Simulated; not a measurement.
# One shape, several levels: doublet CH3Se

Wanted: a comparison of 6 runs (UHF/STO-3G, UBHLYP/STO-3G, UCAM-B3LYP/STO-3G, UPBE/STO-3G, UPBE0/STO-3G, UBCCD(T)/STO-3G) of doublet CH3Se. 

Program for the calculation: unnamed code.

3 further runs of the same task are left out: 2 that didn't finish, 1 set aside as unsound or not needed.

## 1. The structure to begin with

CH3Se has 5 atoms, charge 0, and is taken as a doublet. SMILES of the parent species: `C[Se-]`. The shape comes from GFN2-xTB, which is rough for such elements, and wasn't checked as a minimum. That shape belongs to the parent species and isn't relaxed for this state.

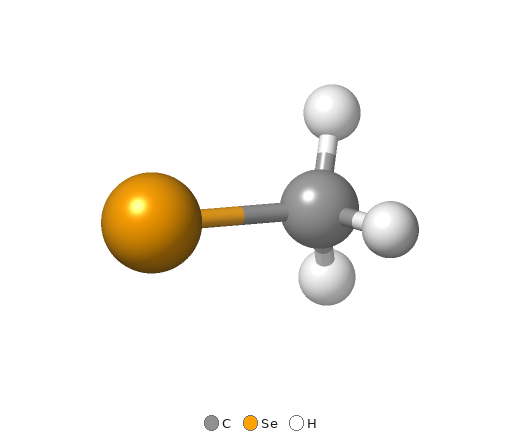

Viewed from a chosen angle; carbon grey, selenium orange, hydrogen white.

## 2. The energy at UHF/STO-3G (run 1)

Contents of run.yaml:

```yaml
crystal:
  periodic: [false, false, false]
  atoms:
    - {symbol: C, position_ang: [-0.118970, -0.107340, 0.077230]}
    - {symbol: Se, position_ang: [1.186170, 1.062150, -0.764610]}
    - {symbol: H, position_ang: [0.186880, -1.141200, -0.068390]}
    - {symbol: H, position_ang: [-0.164590, 0.123380, 1.139470]}
    - {symbol: H, position_ang: [-1.089490, 0.063010, -0.383700]}
basis:
  gaussian:
    orbitals: STO-3G
accuracy: high
hamiltonian:
  xc: hf
magnetization:
  spin_polarized: true
  initial_magnetization: 1
```

Command:

```sh
dft run run.yaml --threads 1 --pin off --max-ram 2610MiB --events-out events.jsonl --progress --plain --runs-dir runs
```

Output:

```text
Warning: RAYON_NUM_THREADS=1 ignored (pool sized by the plan → 1); use --threads N
Functional definition: HF
  name "HF"
  exchange = exact_x
  correlation = 0
364 factors; integrals over basis functions are off by at most 3.7e-8 eV
mean field evaluation 1: about -65651.4192 eV, gradient 1.0e1 eV
mean field evaluation 2: about -65651.4978 eV, gradient 1.0e1 eV
mean field evaluation 4: about -65652.5533 eV, gradient 8.0e-1 eV
mean field evaluation 8: about -65652.5642 eV, gradient 1.2e-2 eV
mean field evaluation 16: about -65652.5642 eV, gradient 9.0e-4 eV
mean field evaluation 32: about -65652.5653 eV, gradient 2.2e-4 eV
mean field evaluation 64: about -65652.5647 eV, gradient 1.1e-3 eV
mean field evaluation 96: about -65652.4903 eV, gradient 9.2e-3 eV
mean field -65652.56527908 eV, -2412.6872730990 hartree, gradient 2.3e-8 eV, S^2 0.754213; 3 other end points of the search recorded, 0 dependent functions left out
reference -65652.56527908 eV, -2412.6872730990 hartree; 22, 21 occupied and 4, 5 virtual orbitals, 364 factors
Total energy: -65652.56527908 eV, -2412.6872730990 hartree
```

Run time: 0.54 s. Hardware: 1 thread of Arm Neoverse V1, shared host.

## 3. The energy at UBHLYP/STO-3G (run 2)

Contents of in.yaml:

```yaml
crystal:
  periodic: [false, false, false]
  atoms:
    - {symbol: C, position_ang: [-0.118970, -0.107340, 0.077230]}
    - {symbol: Se, position_ang: [1.186170, 1.062150, -0.764610]}
    - {symbol: H, position_ang: [0.186880, -1.141200, -0.068390]}
    - {symbol: H, position_ang: [-0.164590, 0.123380, 1.139470]}
    - {symbol: H, position_ang: [-1.089490, 0.063010, -0.383700]}
basis:
  gaussian:
    orbitals: STO-3G
magnetization:
  spin_polarized: true
  initial_magnetization: 1
hamiltonian:
  xc: {name: BHLYP}
accuracy: high
```

Command:

```sh
dft run in.yaml --threads 1 --pin off --max-ram 2610MiB --events-out events.jsonl --progress --plain --runs-dir runs
```

Output:

```text
Warning: RAYON_NUM_THREADS=1 ignored (pool sized by the plan → 1); use --threads N
Functional definition: BHLYP
  name "BHLYP"
  parameter a = 0.5
  exchange = (1 - a)*b88_x + a*exact_x
  correlation = lyp_c
364 factors; integrals over basis functions are off by at most 3.7e-8 eV
mean field evaluation 1: about -65697.5168 eV, gradient 6.8e0 eV
mean field evaluation 2: about -65697.8305 eV, gradient 4.8e0 eV
mean field evaluation 4: about -65697.9722 eV, gradient 9.6e-2 eV
mean field evaluation 8: about -65697.9892 eV, gradient 2.1e-3 eV
mean field evaluation 16: about -65697.9892 eV, gradient 3.2e-5 eV
mean field evaluation 32: about -65697.9891 eV, gradient 1.8e-3 eV
mean field -65697.98916750 eV, -2414.3565702093 hartree, gradient 2.1e-8 eV, S^2 0.751226; 2 other end points of the search recorded, 0 dependent functions left out
reference -65697.98918578 eV, -2414.3565708810 hartree; 22, 21 occupied and 4, 5 virtual orbitals, 364 factors
Total energy: -65697.98918578 eV, -2414.3565708810 hartree
```

Run time: 7.8 s. Hardware: 1 thread of Arm Neoverse V1, shared host; peak memory 0.13 GiB.

Runs 3 to 4 aren't shown in full; the table further down has their settings and results.

## 4. The energy at UPBE0/STO-3G (run 5)

Contents of job.yaml:

```yaml
crystal:
  periodic: [false, false, false]
  atoms:
    - {symbol: C, position_ang: [-0.118970, -0.107340, 0.077230]}
    - {symbol: Se, position_ang: [1.186170, 1.062150, -0.764610]}
    - {symbol: H, position_ang: [0.186880, -1.141200, -0.068390]}
    - {symbol: H, position_ang: [-0.164590, 0.123380, 1.139470]}
    - {symbol: H, position_ang: [-1.089490, 0.063010, -0.383700]}
basis:
  gaussian:
    orbitals: STO-3G
total_charge: 0
magnetization:
  spin_polarized: true
  initial_magnetization: 1
hamiltonian:
  xc: pbe0
accuracy: high
```

Command:

```sh
dft run job.yaml --threads 1 --pin off --max-ram 2610MiB --events-out events.jsonl --progress --plain --runs-dir runs
```

Output:

```text
Warning: RAYON_NUM_THREADS=1 ignored (pool sized by the plan → 1); use --threads N
Functional definition: PBE0
  name "PBE0"
  parameter a = 0.25
  parameter kappa = 0.804
  parameter beta = 0.06672455060314922
  exchange = (1 - a)*pbe_x(kappa = kappa, mu = beta*pi^2/3) + a*exact_x
  correlation = pbe_c(beta = beta)
364 factors; integrals over basis functions are off by at most 3.7e-8 eV
mean field evaluation 1: about -65688.4781 eV, gradient 4.8e0 eV
mean field evaluation 2: about -65688.5485 eV, gradient 4.9e0 eV
mean field evaluation 4: about -65688.7047 eV, gradient 7.8e-2 eV
mean field evaluation 8: about -65688.6903 eV, gradient 1.1e-3 eV
mean field evaluation 16: about -65688.6903 eV, gradient 8.7e-5 eV
mean field evaluation 32: about -65688.6903 eV, gradient 2.0e-3 eV
mean field -65688.69034635 eV, -2414.0148448350 hartree, gradient 1.8e-8 eV, S^2 0.751039; 2 other end points of the search recorded, 0 dependent functions left out
reference -65688.69034774 eV, -2414.0148448858 hartree; 22, 21 occupied and 4, 5 virtual orbitals, 364 factors
Total energy: -65688.69034774 eV, -2414.0148448858 hartree
```

Run time: 8.7 s. Hardware: 1 thread of Arm Neoverse V1, shared host; peak memory 0.15 GiB.

## 5. The energy at UBCCD(T)/STO-3G (run 6)

Contents of molecule.yaml:

```yaml
crystal:
  periodic: [false, false, false]
  atoms:
    - {symbol: C, position_ang: [-0.118970, -0.107340, 0.077230]}
    - {symbol: Se, position_ang: [1.186170, 1.062150, -0.764610]}
    - {symbol: H, position_ang: [0.186880, -1.141200, -0.068390]}
    - {symbol: H, position_ang: [-0.164590, 0.123380, 1.139470]}
    - {symbol: H, position_ang: [-1.089490, 0.063010, -0.383700]}
basis:
  gaussian:
    orbitals: STO-3G
magnetization:
  spin_polarized: true
  initial_magnetization: 1
correlation:
  method: bccd_t
  frozen_orbitals: {C: 1, H: 0, Se: 9}
accuracy: high
scf:
  omitted_lower_state_checks: [cluster_reference, increment]
```

Command:

```sh
dft run molecule.yaml --threads 1 --pin off --max-ram 2610MiB --events-out events.jsonl --progress --plain --runs-dir runs
```

Output:

```text
Warning: RAYON_NUM_THREADS=1 ignored (pool sized by the plan → 1); use --threads N
[... 14 lines left out ...]
10 core orbitals not correlated: weight in the atoms' cores, before any rotation towards them, 1.000 or more for the frozen orbitals, at most 0.000 for the correlated occupied ones
[... 31 lines left out ...]
Total energy: -65654.95304496 eV, -2412.7750218768 hartree
Checks for a lower state left out: cluster_reference, increment
```

It took 1.1 s on 1 thread of Arm Neoverse V1, shared host.

## 6. The series

| run | level | frozen core orbitals | energy (Eh) | ⟨S²⟩ | wall time |
| --- | --- | --- | --- | --- | --- |
| 1 | UHF/STO-3G | – | -2412.687273 | 0.754 | 0.54 s |
| 2 | UBHLYP/STO-3G | – | -2414.356571 | 0.751 | 7.8 s |
| 3 | UCAM-B3LYP/STO-3G | – | -2414.308221 | 0.751 | 7.5 s |
| 4 | UPBE/STO-3G | – | -2413.788479 | 0.751 | 18 s |
| 5 | UPBE0/STO-3G | – | -2414.014845 | 0.751 | 8.7 s |
| 6 | UBCCD(T)/STO-3G | 10 | -2412.775022 | 0.754 | 1.1 s |

## 7. What came out

```
                                           quantity           value
                                run 6: total energy  -2412.77502 Eh
run 6: correlation energy (10 core orbitals frozen)       -87.7 mEh
                              run 6: (T) correction       -0.39 mEh
           run 6: ⟨S²⟩ of the reference determinant           0.754
```

Totals of different functionals can't be ranked against each other. In runs 1, 2, 3, 4, 5, 6 the basis is minimal, so the values are rough. All runs together took 44 s, the longest 18 s.
